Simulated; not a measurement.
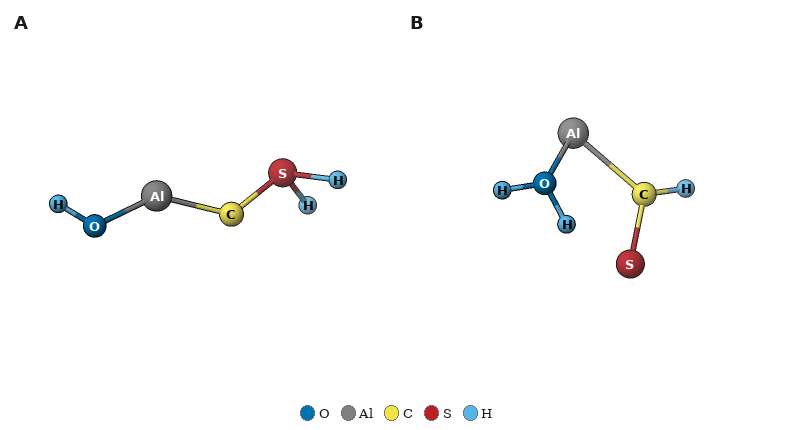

2 stationary structures of one formula. Geometries: PBE-D4/def2-SVP. Electronic energies: PBE-D4/def2-SVP, without zero-point energy. No frequency run is at hand to confirm each as a minimum. Each is one conformer, not always the lowest.

Rank them by energy, lowest first.

B is lowest (C1); A lies 53.3 kcal/mol above it.

Cost: of two timed runs behind this (inputs of 7 atoms), the shorter needed 16 s of wall time and the longer 25 s, on 2 threads of Intel Xeon 6975P-C. The hosts were shared, and the program was a development build.
